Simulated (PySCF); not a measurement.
C4H11BSi2 (SMILES B[SiH2]C#C[SiH2]CC)

```yaml
atoms:
  - { symbol: B, position_ang: [-3.4703, -1.0235, 1.2098] }
  - { symbol: Si, position_ang: [-3.0936, 0.5817, 0.1544] }
  - { symbol: C, position_ang: [-1.3133, 0.7111, -0.3625] }
  - { symbol: C, position_ang: [-0.1446, 0.7596, -0.6809] }
  - { symbol: Si, position_ang: [1.6475, 0.8082, -1.1364] }
  - { symbol: C, position_ang: [2.5856, -0.2839, 0.1139] }
  - { symbol: C, position_ang: [2.1194, -1.7349, 0.0998] }
  - { symbol: H, position_ang: [-2.6430, -1.8062, 1.4783] }
  - { symbol: H, position_ang: [-4.5506, -1.2432, 1.6046] }
  - { symbol: H, position_ang: [-3.8475, 0.6617, -1.1146] }
  - { symbol: H, position_ang: [-3.3617, 1.8491, 0.8668] }
  - { symbol: H, position_ang: [2.1383, 2.1910, -1.0580] }
  - { symbol: H, position_ang: [1.8111, 0.2723, -2.4958] }
  - { symbol: H, position_ang: [2.4570, 0.1195, 1.1205] }
  - { symbol: H, position_ang: [3.6567, -0.2504, -0.0960] }
  - { symbol: H, position_ang: [2.6636, -2.3274, 0.8344] }
  - { symbol: H, position_ang: [1.0576, -1.7961, 0.3300] }
  - { symbol: H, position_ang: [2.2791, -2.1808, -0.8799] }
```

Geometry: GFN2-xTB.

Level of theory: PBE0/pcSseg-1, SCF density, gas phase, non-relativistic (PySCF).

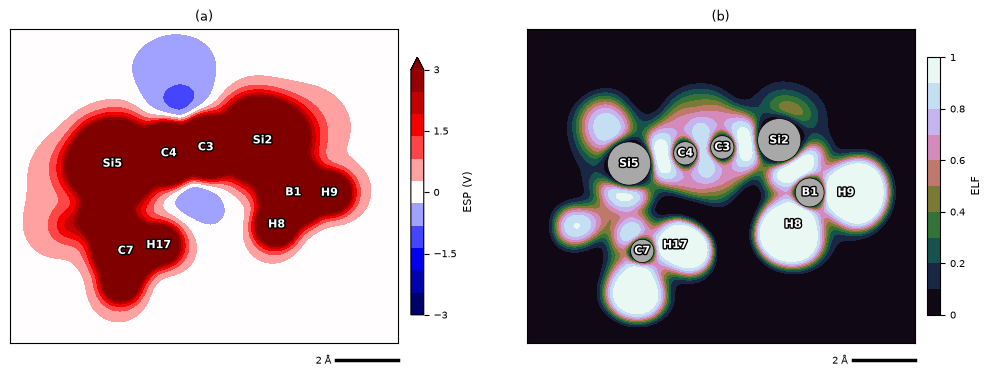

Figure 1. (a) electrostatic potential; (b) electron localisation function on the plane of atoms Si2, B1 and H8. Grey discs cover the atomic cores in the ELF map.

### Read the bonding off the picture.

- Atoms in the plane: B, Si, C and H.
- C–C (1.21 Å): the ELF peaks at about 0.85 between the atoms; a short, multiple covalent bond.
- C–Si (1.85 Å): the ELF peaks at about 0.95 between the atoms: a shared electron pair.
- Si–B (1.96 Å): the ELF peaks at about 1 between the atoms, as expected for a covalent bond.
- C–H (1.09 Å): the ELF climbs to about 1 towards the hydrogen, as it does in any bond to H (an ordinary covalent bond to hydrogen).
- B–H (1.17 Å): the ELF climbs to about 1 towards the hydrogen; a covalent bond by its length.
- In this plane, outside the dense part of the molecule, the potential is most negative (−1.1 V) near C3.

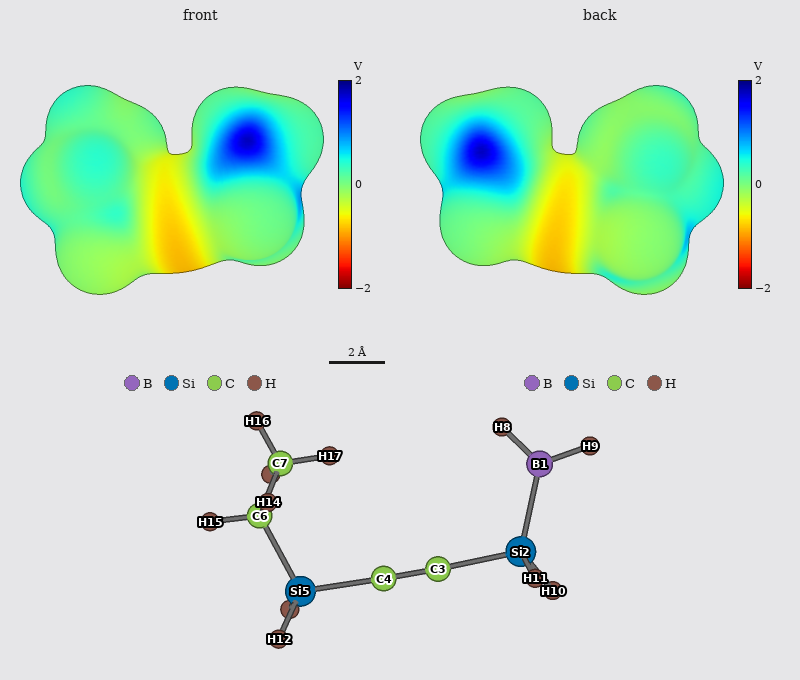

Figure 2. The electrostatic potential painted on the density surface at 0.001 e/bohr³, seen from the front and from behind; red is negative and blue positive. The bare structure is drawn below in the same view.

### Which sites attract a positive test charge, and which a negative one?

A positive charge is drawn to the negative regions and a negative charge to the positive ones. The most negative region (about −0.8 V, or −18 kcal/mol for a unit charge) lies over C3 and C4, the most positive (about +1.7 V, or +39 kcal/mol for a unit charge) over B1.

Timing: the PBE0/pcSseg-1 NMR shielding run behind this (18 atoms in its input) needed 74 s (wall time) on one thread of Arm Neoverse N1, with a peak memory of 0.85 GiB. The host was shared with other jobs.
